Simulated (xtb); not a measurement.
## Energy and gradient calculation, with input and output: C$_{2}$H$_{8}$O$_{2}$Si

- system: C$_{2}$H$_{8}$O$_{2}$Si (Si(OH)2Me2), multiplicity 3
- method: GFN2-xTB (xtb 6.7.1)

The geometry is that of the parent species in another charge or spin state. The geometry comes from this level: GFN2-xTB.

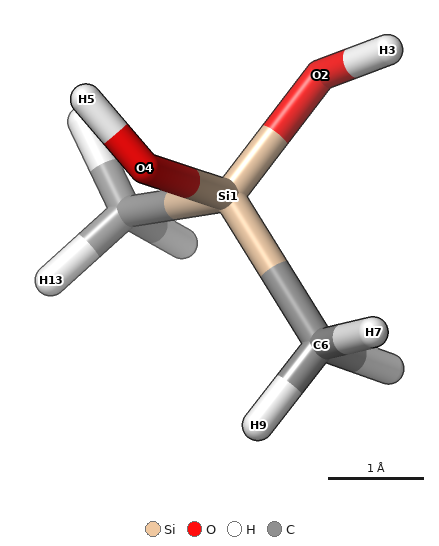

**Figure 1.** The structure as given in the input (stick view, seen at a tilt; atoms are numbered from 1 in the order of the input). Bond lengths as drawn: C–H 1.08 to 1.09 Å, C–Si 1.90 Å, H–O 0.95 Å and O–Si 1.64 Å.

Summary

```json
{"quantity": "outcome", "value": "converged"}
{"quantity": "electrons treated", "value": "32"}
{"quantity": "total energy", "value": "−18.003034 hartree"}
{"quantity": "dispersion energy", "value": "−0.006812 hartree"}
{"quantity": "basis functions", "value": "34"}
{"quantity": "largest force", "value": "3.488 eV/Å"}
{"quantity": "dipole moment", "value": "0.13 D"}
{"quantity": "hardware", "value": "1 thread of Arm Neoverse N1, 90 GiB of memory available, shared host"}
{"quantity": "peak memory", "value": "0.071 GiB"}
```

Input (coord)
```
$coord angs
     0.2935000    -0.0003300     0.2041700  Si
     0.2777300    -0.0975200     1.8400500  O
     0.6024700     0.6199500     2.3779200  H
     1.8266400     0.0941100    -0.3671800  O
     2.4438200    -0.6168300    -0.2149800  H
    -0.5080000     1.5886900    -0.4467100  C
     0.0708800     2.4632300    -0.1655800  H
    -1.5118000     1.7126300    -0.0525900  H
    -0.5768800     1.5809700    -1.5285300  H
    -0.5919500    -1.5887800    -0.3298700  C
    -1.6419600    -1.5649600    -0.0610300  H
    -0.1552600    -2.4602000     0.1484400  H
    -0.5291900    -1.7309600    -1.4041100  H
$end
```

File xtb.inp
```
$chrg 0
$spin 2
$end
```

Launched with:
```bash
xtb coord --gfn 2 -I xtb.inp --grad | tee out.txt
```

The program's output
```
* xtb version 6.7.1
   ID    Z sym.   atoms
    1   14 Si     1
    2    8 O      2, 4
    3    1 H      3, 5, 7-9, 11-13
    4    6 C      6, 10

           -------------------------------------------------
          |                Calculation Setup                |
           -------------------------------------------------

          program call               : xtb coord --gfn 2 -I xtb.inp --grad
          coordinate file            : coord
          omp threads                :                     1

           -------------------------------------------------
          |                 G F N 2 - x T B                 |
           -------------------------------------------------

      * Hamiltonian:
        H0-scaling (s, p, d)           1.850000    2.230000    2.230000
        zeta-weighting                 0.500000
      * Dispersion:
        s8                             2.700000
        a1                             0.520000
        a2                             5.000000
        s9                             5.000000
      * Repulsion:
        kExp                           1.500000    1.000000
        rExp                           1.000000
      * Coulomb:
        alpha                          2.000000
        third order                    shell-resolved
        anisotropic                    true
        a3                             3.000000
        a5                             4.000000
        cn-shift                       1.200000
        cn-exp                         4.000000
        max-rad                        5.000000

          ...................................................
          :                      SETUP                      :
          :.................................................:
          :  # basis functions                  34          :
          :  # atomic orbitals                  33          :
          :  # shells                           19          :
          :  # electrons                        32          :
          :  max. iterations                   250          :
          :  Hamiltonian                  GFN2-xTB          :
          :  restarted?                      false          :
          :  GBSA solvation                  false          :
          :  PC potential                    false          :
          :  electronic temp.          300.0000000     K    :
          :  accuracy                    1.0000000          :
          :  -> integral cutoff          0.2500000E+02      :
          :  -> integral neglect         0.1000000E-07      :
          :  -> SCF convergence          0.1000000E-05 Eh   :
          :  -> wf. convergence          0.1000000E-03 e    :
          :  Broyden damping             0.4000000          :
          :  net charge                          0          :
          :  unpaired electrons                  2          :
          ...................................................

 iter      E             dE          RMSdq      gap      omega  full diag
   1    -18.1706562 -0.181707E+02  0.628E+00    0.20       0.0  T
   2    -18.1902752 -0.196190E-01  0.452E+00    0.26       1.0  T
   3    -18.1923049 -0.202971E-02  0.214E+00    0.21       1.0  T
   4    -18.1934004 -0.109547E-02  0.227E+00    0.24       1.0  T
   5    -18.1898875  0.351284E-02  0.158E+00    0.21       1.0  T
   6    -18.1844872  0.540035E-02  0.127E+00    0.21       1.0  T
   7    -18.1922681 -0.778093E-02  0.780E-01    0.21       1.0  T
   8    -18.1925012 -0.233051E-03  0.483E-01    0.21       1.0  T
   9    -18.1926269 -0.125705E-03  0.181E-01    0.19       1.0  T
  10    -18.1926376 -0.107417E-04  0.304E-02    0.18       1.0  T
  11    -18.1926412 -0.357051E-05  0.216E-02    0.18       1.3  T
  12    -18.1926426 -0.145895E-05  0.966E-03    0.18       2.9  T
  13    -18.1926430 -0.373663E-06  0.200E-03    0.18      13.9  T
  14    -18.1926430 -0.439795E-08  0.228E-03    0.18      12.2  T
  15    -18.1926430 -0.670656E-09  0.763E-04    0.18      36.3  T
  16    -18.1926430 -0.165925E-08  0.214E-04    0.18     129.7  T

   *** convergence criteria satisfied after 16 iterations ***

         #    Occupation            Energy/Eh            Energy/eV
      -------------------------------------------------------------
         1        2.0000           -0.7465928             -20.3158
       ...           ...                  ...                  ...
        11        2.0000           -0.4700574             -12.7909
        12        2.0000           -0.4572470             -12.4423
        13        2.0000           -0.4564551             -12.4208
        14        2.0000           -0.4274018             -11.6302
        15        2.0000           -0.4208332             -11.4515
        16        1.0000           -0.3927320             -10.6868
        17        0.9715           -0.0783970              -2.1333 (HOMO)
        18        0.0285           -0.0716898              -1.9508 (LUMO)
        19                         -0.0427256              -1.1626
        20                          0.0679293               1.8485
        21                          0.0916852               2.4949
        22                          0.1042571               2.8370
       ...                                ...                  ...
        33                          0.8708703              23.6976
      -------------------------------------------------------------
                  HL-Gap            0.0067072 Eh            0.1825 eV
             Fermi-level           -0.2409128 Eh           -6.5556 eV

 transition dipole moment (au) for excitation:          16          17
     X       Y       Z
  -0.0078  -0.8983   0.0171  total (au/Debye):    0.899   2.284
 dE (eV)             :    8.553
 oscillator strength :  0.23927E+00

 SCC (total)                   0 d,  0 h,  0 min,  0.012 sec
 SCC setup                      ...        0 min,  0.000 sec (  0.900%)
 Dispersion                     ...        0 min,  0.000 sec (  0.607%)
 classical contributions        ...        0 min,  0.000 sec (  0.109%)
 integral evaluation            ...        0 min,  0.001 sec (  9.225%)
 iterations                     ...        0 min,  0.007 sec ( 55.434%)
 molecular gradient             ...        0 min,  0.003 sec ( 21.125%)
 printout                       ...        0 min,  0.002 sec ( 12.464%)

         :::::::::::::::::::::::::::::::::::::::::::::::::::::
         ::                     SUMMARY                     ::
         :::::::::::::::::::::::::::::::::::::::::::::::::::::
         :: total energy             -18.003034391331 Eh    ::
         :: gradient norm              0.103881099178 Eh/a0 ::
         :: HOMO-LUMO gap              0.182512396141 eV    ::
         ::.................................................::
         :: SCC energy               -18.192624457418 Eh    ::
         :: -> isotropic ES            0.062512752034 Eh    ::
         :: -> anisotropic ES          0.002765933403 Eh    ::
         :: -> anisotropic XC          0.001346632807 Eh    ::
         :: -> dispersion             -0.006811643997 Eh    ::
         :: repulsion energy           0.189590066087 Eh    ::
         :: add. restraining           0.000000000000 Eh    ::
         :: total charge               0.000000000378 e     ::
         :::::::::::::::::::::::::::::::::::::::::::::::::::::

           -------------------------------------------------
          |                Property Printout                |
           -------------------------------------------------

    * Orbital Energies and Occupations

         #    Occupation            Energy/Eh            Energy/eV
      -------------------------------------------------------------
         1        2.0000           -0.7465928             -20.3158
       ...           ...                  ...                  ...
         5        2.0000           -0.5653591             -15.3842
         6        2.0000           -0.5432543             -14.7827
         7        2.0000           -0.4990669             -13.5803
         8        2.0000           -0.4785050             -13.0208
         9        2.0000           -0.4760504             -12.9540
        10        2.0000           -0.4710791             -12.8187
        11        2.0000           -0.4700574             -12.7909
        12        2.0000           -0.4572470             -12.4423
        13        2.0000           -0.4564551             -12.4208
        14        2.0000           -0.4274018             -11.6302
        15        2.0000           -0.4208332             -11.4515
        16        1.0000           -0.3927320             -10.6868
        17        0.9715           -0.0783970              -2.1333 (HOMO)
        18        0.0285           -0.0716898              -1.9508 (LUMO)
        19                         -0.0427256              -1.1626
        20                          0.0679293               1.8485
        21                          0.0916852               2.4949
        22                          0.1042571               2.8370
        23                          0.1834556               4.9921
        24                          0.1976915               5.3795
        25                          0.1982783               5.3954
        26                          0.2146437               5.8408
        27                          0.2188798               5.9560
        28                          0.2494564               6.7881
       ...                                ...                  ...
        33                          0.8708703              23.6976
      -------------------------------------------------------------
                  HL-Gap            0.0067072 Eh            0.1825 eV
             Fermi-level           -0.2409128 Eh           -6.5556 eV

     #   Z          covCN         q      C6AA      α(0)
     1  14          3.296     0.409   123.533    22.593
     2   8          1.575    -0.497    22.886     6.455
     3   1          0.809     0.290     0.752     1.362
     4   8          1.575    -0.494    22.815     6.445
     5   1          0.809     0.290     0.750     1.360
     6   6          3.651    -0.134    23.434     6.953
     7   1          0.925     0.028     2.615     2.529
     8   1          0.925     0.051     2.305     2.374
     9   1          0.925     0.056     2.249     2.345
    10   6          3.651    -0.134    23.433     6.953
    11   1          0.925     0.058     2.226     2.333
    12   1          0.925     0.029     2.599     2.521
    13   1          0.925     0.049     2.333     2.389

 Mol. C6AA /au·bohr⁶  :       1669.126243
 Mol. C8AA /au·bohr⁸  :      50169.914891
 Mol. α(0) /au        :         66.612291

Wiberg/Mayer (AO) data.
largest (>0.10) Wiberg bond orders for each atom

 ---------------------------------------------------------------------------
     #   Z sym  total        # sym  WBO       # sym  WBO       # sym  WBO
 ---------------------------------------------------------------------------
     1  14      3.373 --     4      1.091     2      1.086     6      0.589
                            10      0.589
     2   8      2.135 --     1      1.086     3      0.891
     3   1      0.914 --     2      0.891
     4   8      2.142 --     1      1.091     5      0.889
     5   1      0.914 --     4      0.889
     6   6      3.830 --     9      0.998     8      0.997     7      0.983
                             1      0.589    10      0.135
     7   1      0.997 --     6      0.983
     8   1      0.997 --     6      0.997
     9   1      0.997 --     6      0.998
    10   6      3.830 --    13      0.998    11      0.997    12      0.984
                             1      0.589     6      0.135
    11   1      0.997 --    10      0.997
    12   1      0.997 --    10      0.984
    13   1      0.997 --    10      0.998
 ---------------------------------------------------------------------------

Topologies differ in total number of bonds
Writing topology from bond orders to xtbtopo.mol

molecular dipole:
                 x           y           z       tot (Debye)
 q only:       -0.229       0.001      -0.151
   full:        0.050       0.005      -0.004       0.128
molecular quadrupole (traceless):
                xx          xy          yy          xz          yz          zz
 q only:        0.465      -2.107       0.715       2.153       3.000      -1.179
  q+dip:        1.509      -2.797      -0.473       3.250       3.976      -1.036
   full:        0.019      -2.901       1.979       2.961       4.143      -1.998

           -------------------------------------------------
          | TOTAL ENERGY              -18.003034391331 Eh   |
          | GRADIENT NORM               0.103881099178 Eh/α |
          | HOMO-LUMO GAP               0.182512396141 eV   |
           -------------------------------------------------

------------------------------------------------------------------------
------------------------------------------------------------------------
 total:
 *  cpu-time:     0 d,  0 h,  0 min,  0.023 sec
 * ratio c/w:     0.999 speedup
 SCF:
 *  cpu-time:     0 d,  0 h,  0 min,  0.012 sec
 * ratio c/w:     1.000 speedup
```

Standard error
```
normal termination of xtb
```

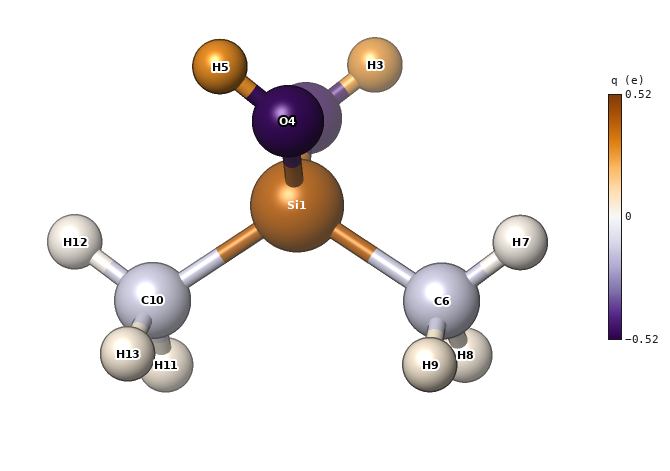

**Figure 2.** Mulliken charges, as the colour of each atom (ball-and-stick view, seen on its broad side; atoms are numbered from 1 in the order of the input). By element: Si +0.41, O −0.50 to −0.49, H +0.03 to +0.29 and C −0.13 e.
